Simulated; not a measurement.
# Where Sc sits on Pd(111)

Sc atoms on one face of a Pd(111) slab of four planes, one for every four atoms of the outermost plane. The atoms were relaxed with RPBE. Deeper planes are drawn paler.

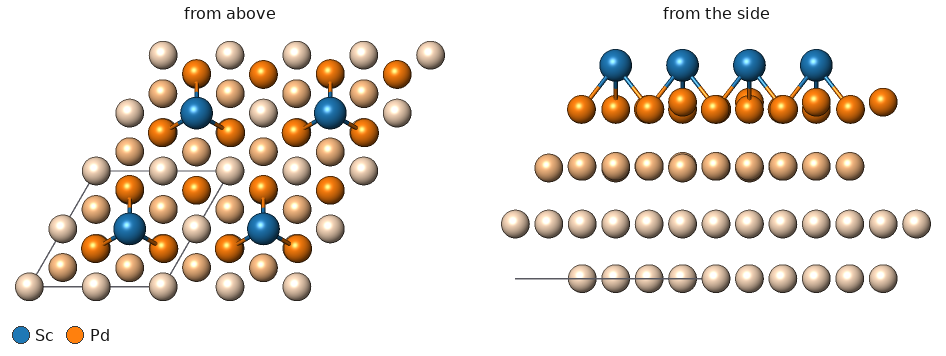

Each Sc sits in a hollow between three atoms, 1.74 Å above the outermost plane of Pd, with Sc–Pd distances of 2.43 Å. No atom of the second plane lies below it, which makes it the fcc hollow. Whether another site would be lower in energy isn't told by this run.

The run (relaxation of atoms and DOS, RPBE, ScPd16, 17 atoms, k-mesh 6×6×1, cutoff 420 eV) took 2.7 min on 4 threads of Intel Xeon Platinum 8559C (Emerald Rapids), shared host.
